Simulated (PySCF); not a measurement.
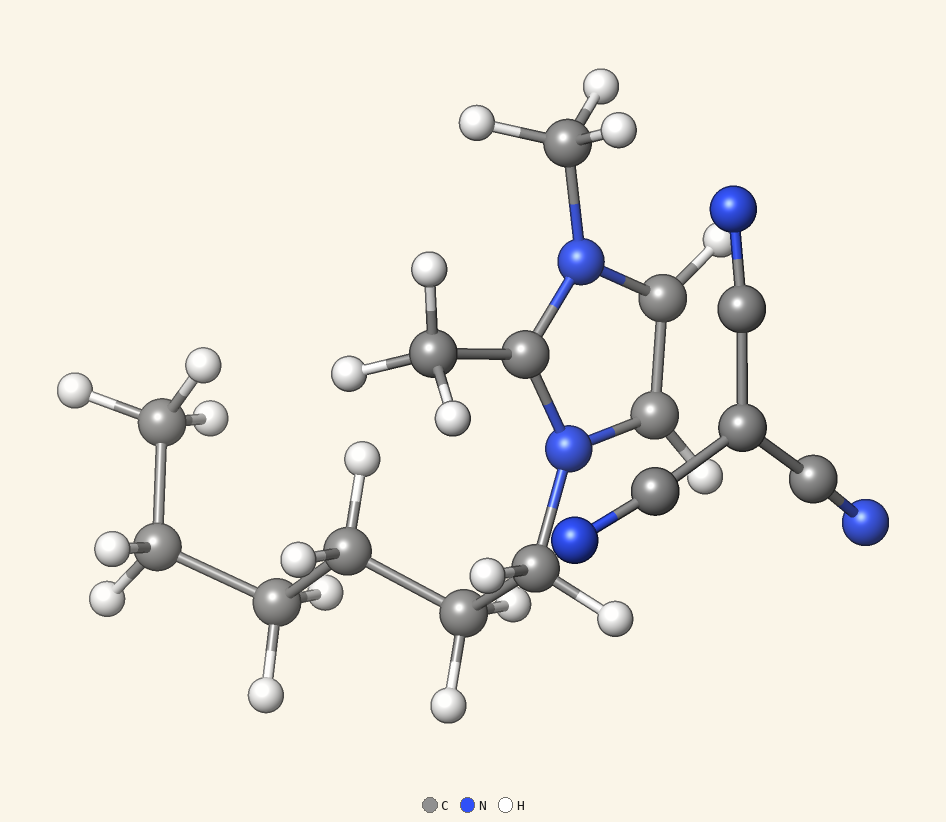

Computed geometry: GFN2-xTB optimisation. No frequency run is at hand to confirm it as a minimum. Level of theory: CAM-B3LYP/6-31G*, gas phase (PySCF 2.14.0). Excitations: vertical, Tamm–Dancoff approximation.

Give the dipole moment at this level.

10.68 D.

Estimate the mean static polarisability.

164.0 bohr³.

Estimate the brightest of the 5 lowest singlets.

6.50 eV.

What is the HOMO–LUMO gap?

6.83 eV.

Cost: the PySCF run behind this (41 atoms in its input) took 2.7 min (wall time) on one thread of Arm Neoverse V1, with a peak memory of 0.69 GiB. The host was shared with other jobs, which can slow a run.
